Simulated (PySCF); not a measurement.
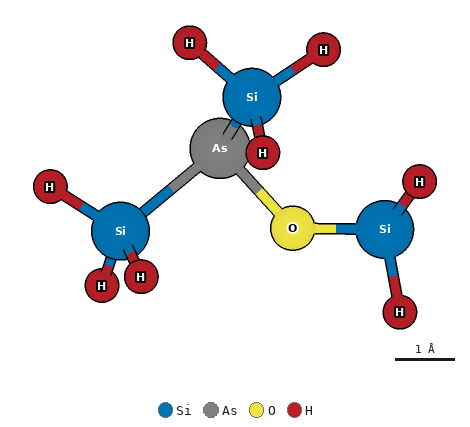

The structure as given in the input (ball-and-stick view, seen at a tilt). Bond lengths as drawn: As–O 1.86 Å, As–Si 2.33 to 2.35 Å, H–Si 1.43 to 1.48 Å and O–Si 1.59 Å.

Geometry relaxation of Si₃AsH₈O

The run: geometry relaxation of Si₃AsH₈O, multiplicity 2, SMILES [SiH2]O[As]([SiH3])[SiH3]. Method and program: PBE0-D3(BJ)/def2-SVP geometry optimisation, gas phase (PySCF 2.14.0).

**The program's output**
```
step   0  E = -3183.03563077  max force = 0.063409
step   1  E = -3183.04697513  max force = 0.011654
step   2  E = -3183.04780372  max force = 0.001360
step   3  E = -3183.04790343  max force = 0.000853
step   4  E = -3183.04792743  max force = 0.000473
step   5  E = -3183.04794378  max force = 0.000383
step   6  E = -3183.04795811  max force = 0.000402
optimisation converged
```

**Trajectory as extended XYZ (Å, eV, eV/Å), 7 frames, from step=0 to step=6**
```
13
Properties=species:S:1:pos:R:3:forces:R:3 step=0 energy=-86614.81126
Si    0.1736    0.9621    1.5772   -0.2358   0.9200   0.0426
As   -0.7731    0.8917   -0.5685    0.4815   0.2547  -0.6151
Si   -1.9674   -1.0944   -0.3116    0.4171  -0.3786   0.8448
O     0.6517    0.0088   -1.3642   -3.2606  -0.4407   0.9393
Si    2.1055    0.4863   -1.7963    1.5131   1.0455  -0.9663
H     0.7988   -0.2435    2.0293    0.5057  -1.1686   0.2431
H     1.1749    2.0527    1.6438    0.1769   0.1668  -0.1573
H    -0.8868    1.3361    2.5289   -0.4286   0.0650   0.2245
H    -2.3984   -1.5785   -1.5940   -0.3105  -0.2274  -1.0848
H    -3.1449   -0.8852    0.5375   -0.4563   0.2693   0.2901
H    -1.1675   -2.1685    0.3270    0.2275  -0.0756   0.0905
H     2.6191   -0.7296   -2.3969    0.7728  -0.6353  -0.4026
H     2.8248    0.9445   -0.6047    0.5972   0.2050   0.5512
13
Properties=species:S:1:pos:R:3:forces:R:3 step=1 energy=-86615.11996
Si    0.1031    0.9363    1.6093   -0.0320   0.0885  -0.1448
As   -0.8860    0.9248   -0.5644   -0.5993   0.2648   0.3085
Si   -2.0715   -1.1068   -0.2044    0.0046   0.2266   0.0622
O     0.4003    0.0434   -1.4597    0.5333  -0.3632  -0.3106
Si    1.9328    0.5036   -1.9178    0.2733   0.0148   0.0624
H     0.7044   -0.3803    1.9508    0.0583  -0.0962   0.0552
H     1.1553    1.9963    1.6279   -0.0052  -0.0131   0.0789
H    -0.9892    1.2804    2.5727    0.0331   0.0041   0.0031
H    -2.5138   -1.5614   -1.5499   -0.0399  -0.0848  -0.0438
H    -3.2639   -0.7970    0.6473    0.0280  -0.0744  -0.0051
H    -1.2079   -2.1392    0.4414   -0.0262  -0.0101   0.0027
H     2.6403   -0.6855   -2.4937   -0.1370  -0.0350  -0.0783
H     2.7373    0.9419   -0.7193   -0.0910   0.0781   0.0096
13
Properties=species:S:1:pos:R:3:forces:R:3 step=2 energy=-86615.14251
Si    0.0985    0.9346    1.5982    0.0188  -0.0183  -0.0699
As   -0.8968    0.9295   -0.5740    0.0179   0.0161  -0.0411
Si   -2.0822   -1.0968   -0.1993    0.0426   0.0371  -0.0282
O     0.4282    0.0432   -1.4758   -0.0518  -0.0426   0.0574
Si    1.9649    0.5101   -1.9165    0.0634   0.0284   0.0497
H     0.7049   -0.3860    1.9423    0.0030  -0.0052   0.0022
H     1.1481    1.9952    1.6472   -0.0023  -0.0010   0.0230
H    -0.9921    1.2694    2.5650   -0.0034   0.0030   0.0098
H    -2.5336   -1.5837   -1.5349   -0.0135  -0.0219   0.0065
H    -3.2715   -0.8026    0.6584    0.0075  -0.0007   0.0061
H    -1.2168   -2.1228    0.4532   -0.0067  -0.0110   0.0075
H     2.6419   -0.6837   -2.5180   -0.0500  -0.0081  -0.0247
H     2.7478    0.9503   -0.7057   -0.0255   0.0243   0.0016
13
Properties=species:S:1:pos:R:3:forces:R:3 step=3 energy=-86615.14522
Si    0.1023    0.9317    1.5795   -0.0044  -0.0146  -0.0017
As   -0.9033    0.9358   -0.5857    0.0270   0.0143  -0.0283
Si   -2.0787   -1.0924   -0.2007    0.0135  -0.0041  -0.0102
O     0.4250    0.0449   -1.4760   -0.0438  -0.0298   0.0200
Si    1.9667    0.5154   -1.8951    0.0330   0.0189   0.0039
H     0.7093   -0.3917    1.9155   -0.0036   0.0073  -0.0123
H     1.1522    1.9913    1.6397   -0.0007   0.0027   0.0063
H    -0.9844    1.2604    2.5533    0.0009  -0.0006   0.0110
H    -2.5410   -1.5960   -1.5272   -0.0022  -0.0020   0.0087
H    -3.2619   -0.7985    0.6648   -0.0048   0.0044   0.0067
H    -1.2095   -2.1136    0.4553    0.0013  -0.0011   0.0003
H     2.6307   -0.6777   -2.5114   -0.0083   0.0050  -0.0050
H     2.7340    0.9468   -0.6718   -0.0080  -0.0004   0.0004
13
Properties=species:S:1:pos:R:3:forces:R:3 step=4 energy=-86615.14587
Si    0.1006    0.9303    1.5697   -0.0078   0.0014   0.0208
As   -0.9057    0.9395   -0.5948    0.0157   0.0106  -0.0177
Si   -2.0752   -1.0896   -0.1993   -0.0058  -0.0094   0.0061
O     0.4233    0.0457   -1.4801   -0.0243  -0.0212  -0.0012
Si    1.9688    0.5197   -1.8835    0.0083   0.0140  -0.0031
H     0.7099   -0.3942    1.8952    0.0005   0.0013  -0.0092
H     1.1491    1.9909    1.6379   -0.0016   0.0028   0.0016
H    -0.9839    1.2513    2.5493    0.0038  -0.0045   0.0023
H    -2.5446   -1.6036   -1.5190   -0.0007   0.0019   0.0020
H    -3.2544   -0.7933    0.6716   -0.0007   0.0019   0.0008
H    -1.2018   -2.1061    0.4587    0.0029   0.0023  -0.0026
H     2.6287   -0.6658   -2.5176    0.0061   0.0045   0.0003
H     2.7266    0.9314   -0.6480    0.0035  -0.0057  -0.0001
13
Properties=species:S:1:pos:R:3:forces:R:3 step=5 energy=-86615.14632
Si    0.0978    0.9303    1.5628   -0.0028   0.0090   0.0197
As   -0.9072    0.9420   -0.6033    0.0050   0.0047  -0.0042
Si   -2.0728   -1.0877   -0.1971   -0.0130  -0.0051   0.0121
O     0.4218    0.0462   -1.4865   -0.0011  -0.0108  -0.0126
Si    1.9713    0.5243   -1.8727   -0.0110   0.0082  -0.0022
H     0.7141   -0.3935    1.8761    0.0041  -0.0024  -0.0033
H     1.1409    1.9957    1.6392   -0.0026   0.0021  -0.0007
H    -0.9862    1.2384    2.5472    0.0010  -0.0061  -0.0028
H    -2.5496   -1.6098   -1.5108    0.0000   0.0031  -0.0027
H    -3.2475   -0.7884    0.6794    0.0017  -0.0005  -0.0021
H    -1.1945   -2.0996    0.4615    0.0027   0.0020  -0.0033
H     2.6299   -0.6482   -2.5312    0.0087   0.0021   0.0025
H     2.7231    0.9067   -0.6244    0.0072  -0.0064  -0.0003
13
Properties=species:S:1:pos:R:3:forces:R:3 step=6 energy=-86615.14671
Si    0.0955    0.9317    1.5576    0.0032   0.0082   0.0062
As   -0.9085    0.9434   -0.6106   -0.0020  -0.0020   0.0088
Si   -2.0714   -1.0866   -0.1947   -0.0107   0.0023   0.0101
O     0.4200    0.0472   -1.4946    0.0147   0.0017  -0.0163
Si    1.9739    0.5296   -1.8610   -0.0207  -0.0021   0.0024
H     0.7259   -0.3885    1.8576    0.0055  -0.0026   0.0024
H     1.1272    2.0077    1.6429   -0.0028   0.0013  -0.0010
H    -0.9905    1.2198    2.5457   -0.0027  -0.0058  -0.0048
H    -2.5561   -1.6135   -1.5034    0.0006   0.0029  -0.0043
H    -3.2409   -0.7851    0.6881    0.0025  -0.0021  -0.0027
H    -1.1875   -2.0953    0.4615    0.0010   0.0002  -0.0025
H     2.6317   -0.6254   -2.5502    0.0056   0.0002   0.0013
H     2.7220    0.8714   -0.5987    0.0058  -0.0022   0.0003
```

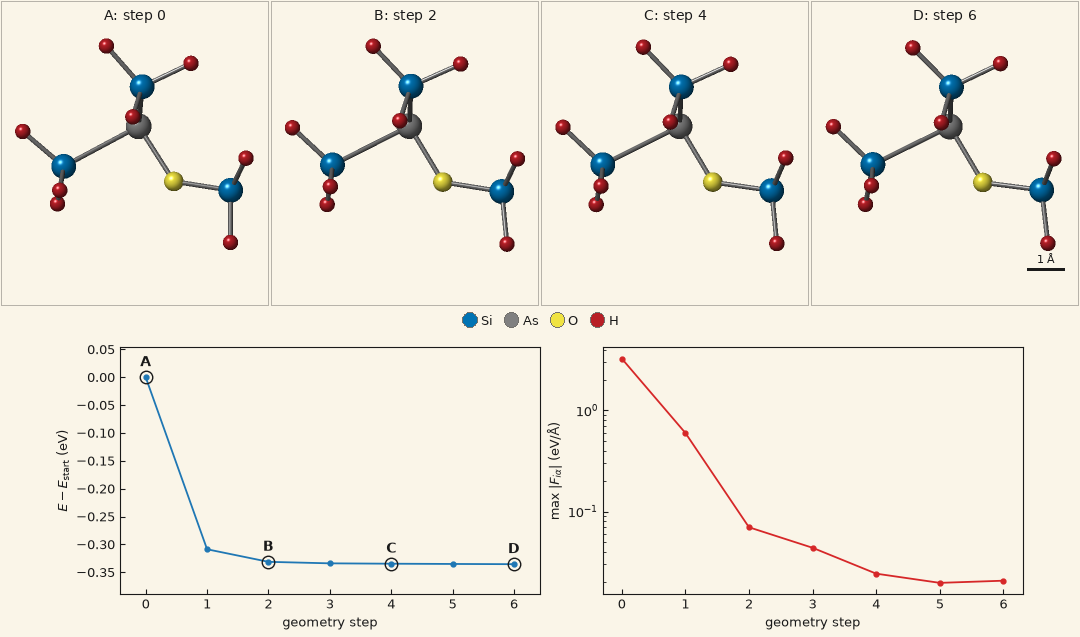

Frames of the relaxation (ball-and-stick view, seen at a tilt) above the curves, on which the letters mark them (steps are counted from 0).

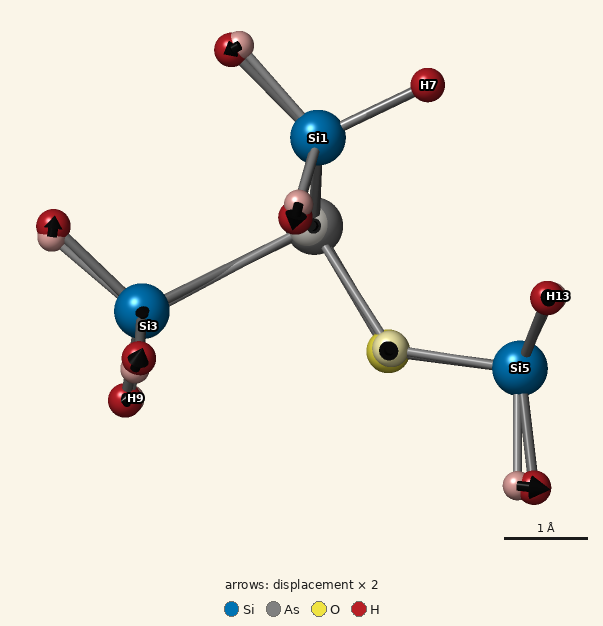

Start (faint) and end (solid) with the displacements as black arrows, magnified 2 times (ball-and-stick view, seen at a tilt). The two geometries are laid on each other by the best rigid fit. The energy falls by 0.335 eV in 6 geometry steps. The largest force component goes from 3.3 to 0.021 eV/Å. The largest move after the best rigid fit is that of H12, 0.21 Å. Largest moves by element: H 0.21 Å, O 0.14 Å, As 0.09 Å, Si 0.08 Å. Among the contacts that change: O4–Si5 1.590 → 1.668 Å, Si1–H6 1.431 → 1.493 Å, Si3–H9 1.437 → 1.492 Å, Si5–H12 1.450 → 1.497 Å. Among the angles that change: O4–Si5–H12 100.6° → 106.7°, H12–Si5–H13 115.2° → 110.0°, Si1–As2–Si3 97.6° → 92.4°. (Atoms are counted from 1 in the order of the input.)

The run was set up as follows.

**Input file**
```
{"job": {"xc": "PBE0", "basis": "def2-SVP", "d3": "d3bj", "grid": 2, "kind": "geom", "shake": 0.01}, "charge": 0, "multiplicity": 2}
Si     0.173565     0.962072     1.577177
As    -0.773133     0.891719    -0.568448
Si    -1.967422    -1.094360    -0.311648
O      0.651667     0.008842    -1.364195
Si     2.105515     0.486329    -1.796319
H      0.798803    -0.243496     2.029250
H      1.174888     2.052694     1.643838
H     -0.886844     1.336067     2.528868
H     -2.398376    -1.578469    -1.593981
H     -3.144858    -0.885162     0.537495
H     -1.167455    -2.168481     0.327006
H      2.619056    -0.729614    -2.396899
H      2.824803     0.944488    -0.604741
```

The first line tells a small driver script what to run in PySCF; the rest is the geometry in Å.

Command:
```bash
OMP_NUM_THREADS=1 python <driver script> task.json out
```

**Key numbers**

```csv
quantity,value
outcome,converged
total energy,−3183.047958 hartree
⟨S²⟩,0.752
dipole moment,0.98 D
point group,C1
hardware,"1 CPU thread, shared host"
wall time,2.5 min
peak memory,0.71 GiB
```

Hardware used: one thread of Arm Neoverse V2. The machine was shared with other jobs.
